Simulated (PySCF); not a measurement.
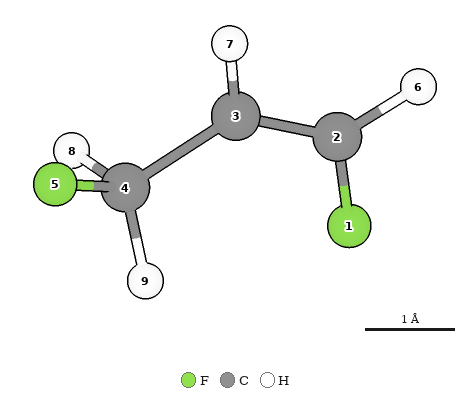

Fig. 1: The structure as given in the input (ball-and-stick view, seen at a tilt; atoms are numbered from 1 in the order of the input). Bond lengths as drawn: C–C 1.32 to 1.50 Å, C–F 1.34 to 1.37 Å and C–H 1.08 to 1.10 Å.

**Run report: C₃H₄F₂, excited-state calculation**

The run: excited-state calculation of C₃H₄F₂. Method and program: TDDFT KT3/def2-SVPD, vertical, gas phase, core orbitals frozen in the response (PySCF 2.14.0).

The geometry comes from this level: GFN2-xTB. It belongs to a series of runs on one base structure; here: KT3/def2-SVPD; 12 states.

**Log**
```
coarse grid: 7912 points
cycle   1  E = -320.2047765934  dE =  4.980e-01  |g| = 7.116e-01  |ddm| = 4.023e+00
cycle   2  E = -319.9883524750  dE =  2.164e-01  |g| = 1.329e+00  |ddm| = 1.791e+00
cycle   3  E = -320.2916428734  dE = -3.033e-01  |g| = 1.189e-01  |ddm| = 1.167e+00
cycle   4  E = -320.2947239335  dE = -3.081e-03  |g| = 4.107e-02  |ddm| = 2.330e-01
cycle   5  E = -320.2951028009  dE = -3.789e-04  |g| = 1.410e-02  |ddm| = 6.876e-02
cycle   6  E = -320.2951368463  dE = -3.405e-05  |g| = 8.821e-03  |ddm| = 2.811e-02
cycle   7  E = -320.2951577262  dE = -2.088e-05  |g| = 8.338e-04  |ddm| = 1.126e-02
cycle   8  E = -320.2951578418  dE = -1.156e-07  |g| = 3.599e-04  |ddm| = 1.175e-03
final grid: 78320 points
cycle   9  E = -320.3738526103  dE =  1.653e-05  |g| = 2.896e-02  |ddm| = 1.838e-01
cycle  10  E = -320.3734333529  dE =  4.193e-04  |g| = 5.696e-02  |ddm| = 6.640e-02
cycle  11  E = -320.3739866768  dE = -5.533e-04  |g| = 3.957e-03  |ddm| = 4.779e-02
cycle  12  E = -320.3739909968  dE = -4.320e-06  |g| = 4.846e-04  |ddm| = 5.237e-03
cycle  13  E = -320.3739910515  dE = -5.475e-08  |g| = 1.406e-04  |ddm| = 9.396e-04
cycle  14  E = -320.3739910566  dE = -5.075e-09  |g| = 3.089e-05  |ddm| = 2.151e-04
cycle  15  E = -320.3739910567  dE = -1.428e-10  |g| = 1.677e-05  |ddm| = 4.356e-05
```

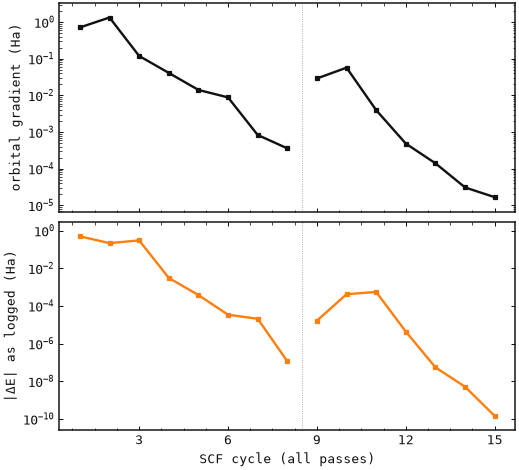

Fig. 2: Convergence of the self-consistent field: orbital gradient and size of the energy change against the SCF cycle. The dotted line marks the change from a coarse to the final integration grid. The first 8 cycles use a coarse grid, the final grid takes over at cycle 9, and the field converges after 15 cycles in all.

```
converged SCF energy = -320.3739910567

Static polarisability (au): isotropic 40.370, principal 30.875 38.223 52.011

Singlet excitations
state   eV       nm        f      main configurations
  1   6.4698    191.6   0.00635   H->L+1 1.00
  2   6.7700    183.1   0.10967   H->L+2 0.54, H->L 0.40
  3   7.1097    174.4   0.10254   H->L+2 0.44, H->L 0.34, H-2->L 0.15
  4   7.4805    165.7   0.00837   H->L+3 0.72, H-1->L 0.19, H-2->L 0.08
  5   7.5081    165.1   0.00058   H-1->L 0.80, H->L+3 0.14
  6   7.8751    157.4   0.07322   H-2->L 0.52, H->L+4 0.23, H->L 0.12
  7   8.0064    154.9   0.02494   H->L+4 0.74, H-2->L 0.12
  8   8.2476    150.3   0.01458   H->L+5 0.91
  9   8.3289    148.9   0.01460   H-1->L+1 0.98
 10   8.4446    146.8   0.00890   H-2->L+1 0.98
 11   8.5786    144.5   0.02604   H->L+6 0.92
 12   8.6118    144.0   0.00034   H-3->L 0.99

Triplet excitations (Tamm-Dancoff, eV): 4.4385 6.3126
```

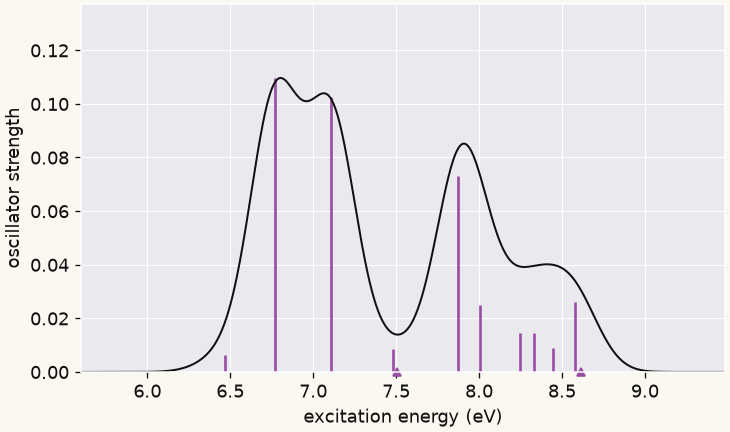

Fig. 3: Computed excitations as sticks (degenerate states added up, dark ones marked on the axis), with a Gaussian envelope of 0.35 eV full width at half maximum, scaled to the tallest. Of the 12 states the lowest lies at 6.47 eV (f = 0.006); the strongest line is at 6.77 eV, or 183 nm (f = 0.110).

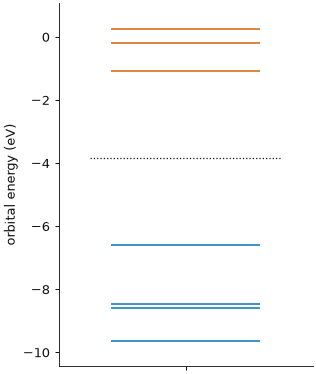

Fig. 4: Orbital energies near the frontier; the dotted line parts filled from empty levels, and levels within 0.02 eV of each other stand side by side. Highest filled −6.61 eV, lowest empty −1.07 eV, 5.54 eV apart.

This output came from the following input.

**The input**
```
{"job": {"kind": "uv", "xc": "KT3", "basis": "def2-SVPD", "nstates": 12, "ntriplets": 2, "tda": false}, "charge": 0, "multiplicity": 1}
F      1.212955    -1.181310    -1.166294
C      1.346828    -0.140440    -0.327981
C      0.308699     0.408053     0.273489
C     -1.101621    -0.055497     0.093075
F     -1.846297     0.233611     1.208078
H      2.374957     0.172538    -0.232846
H      0.456537     1.242007     0.939756
H     -1.582586     0.464391    -0.746065
H     -1.155909    -1.137359    -0.066392
```

The first line tells a small driver script what to run in PySCF; the rest is the geometry in Å.

Run as:
```bash
OMP_NUM_THREADS=1 python <driver script> task.json out
```

**Results in brief**

- outcome: converged
- total energy: −320.373991 hartree
- HOMO: −6.61 eV
- LUMO: −1.07 eV
- dipole moment: 1.41 D
- mean polarisability: 40.37 a.u.
- lowest singlet excitation: 6.47 eV
- hardware: 1 CPU thread, shared host
- wall time: 11 s
- peak memory: 0.49 GiB

**Notes**

Settings chosen away from the usual ones: KT3/def2-SVPD; 12 states.

Hardware used: one thread of AMD EPYC 7B13. The machine was shared with other jobs.
